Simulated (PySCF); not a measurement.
**PN at other levels of theory**

Starting from one script, swap the method and compare what comes out for PN.

Program: PySCF 2.14.0. Level of theory: each script names its method and basis. These are calculated values, not measurements.

1 further run of the same task is left out (it didn't finish).

## 1. The system as given

PN: 2 atoms, charge 0, spin multiplicity 1.

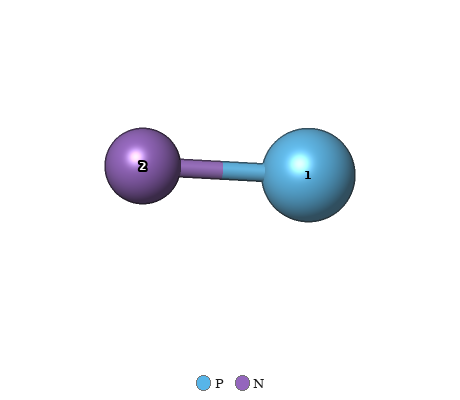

As it starts; phosphorus blue, nitrogen purple; atoms are numbered from 1 in the order of the file.

## 2. The run that the others are compared with

Input file input.py:

```python
from pyscf import gto, scf
from pyscf.hessian import thermo

mol = gto.M(
    atom='P 0 0 0; N 0 0 1.78',
    basis='6-31+g*',
    charge=0,
    spin=0,
    verbose=4,
)
mf = scf.RHF(mol)
mf.kernel()
hess = mf.Hessian().kernel()
print('wavenumber (cm^-1) =', thermo.harmonic_analysis(mol, hess)['freq_wavenumber'].round(1))
mf.dip_moment()
print('orbital energies (hartree):', mf.mo_energy[..., max(0, mol.nelec[1]-3):mol.nelec[0]+3].round(4))
```

Command:

```sh
$ OMP_NUM_THREADS=1 python input.py
```

The program printed (excerpt; [...] marks lines left out):

```text
[lines on the frontier levels of each cycle are left out]
PySCF version 2.14.0

[INPUT] verbose = 4
[INPUT] num. atoms = 2
[INPUT] num. electrons = 22
[INPUT] charge = 0
[INPUT] spin (= nelec alpha-beta = 2S) = 0
[INPUT] symmetry False subgroup None
[INPUT] Mole.unit = angstrom
[INPUT] Symbol           X                Y                Z      unit          X                Y                Z       unit  Magmom
[INPUT]  1 P      0.000000000000   0.000000000000   0.000000000000 AA    0.000000000000   0.000000000000   0.000000000000 Bohr   0.0
[INPUT]  2 N      0.000000000000   0.000000000000   1.780000000000 AA    0.000000000000   0.000000000000   3.363712501726 Bohr   0.0

nuclear repulsion = 31.2155096329214
number of shells = 18
number of NR pGTOs = 86
number of NR cGTOs = 40
basis = 6-31+g*
ecp = {}

******** <class 'pyscf.scf.hf.RHF'> ********
method = RHF
initial guess = minao
damping factor = 0
level_shift factor = 0
DIIS = <class 'pyscf.scf.diis.CDIIS'>
diis_start_cycle = 1
diis_space = 8
diis_damp = 0
SCF conv_tol = 1e-09
SCF conv_tol_grad = None
SCF max_cycles = 50
direct_scf = True
direct_scf_tol = 1e-13
Set gradient conv threshold to 3.16228e-05
Initial guess from minao.
init E= -394.572159617766
cycle= 1 E= -395.000039324625  delta_E= -0.428  |g|= 0.249  |ddm|= 1.59
cycle= 2 E= -394.996739743223  delta_E= 0.0033  |g|= 0.324  |ddm|= 0.544
cycle= 3 E= -395.024274123072  delta_E= -0.0275  |g|= 0.0703  |ddm|= 0.288
cycle= 4 E= -395.026035873596  delta_E= -0.00176  |g|= 0.0186  |ddm|= 0.0663
cycle= 5 E= -395.026348848851  delta_E= -0.000313  |g|= 0.00816  |ddm|= 0.0449
cycle= 6 E= -395.026427293546  delta_E= -7.84e-05  |g|= 0.00424  |ddm|= 0.0279
cycle= 7 E= -395.026443049227  delta_E= -1.58e-05  |g|= 0.00034  |ddm|= 0.0172
cycle= 8 E= -395.026443141965  delta_E= -9.27e-08  |g|= 3.82e-05  |ddm|= 0.00123
cycle= 9 E= -395.026443142636  delta_E= -6.71e-10  |g|= 4.67e-06  |ddm|= 7.48e-05
Extra cycle  E= -395.026443142649  delta_E= -1.3e-11  |g|= 2.67e-06  |ddm|= 9.18e-06
converged SCF energy = -395.026443142649
wavenumber (cm^-1) = [499.3]
Dipole moment(X, Y, Z, Debye): -0.00000, -0.00000, -3.22753
orbital energies (hartree): [-0.4779 -0.398  -0.398  -0.0096 -0.0096  0.0608]
```

It took 4.7 s on 1 thread of Arm Neoverse V1, shared host; peak memory 0.12 GiB.

In short: E(SCF) = -395.026443 Eh, 9 cycles, μ = 3.23 D, wavenumbers 499 cm⁻¹.

The bond length is a typed value, not an optimised one, so the wavenumber is not that of the minimum.

[end of part 1 of 4]
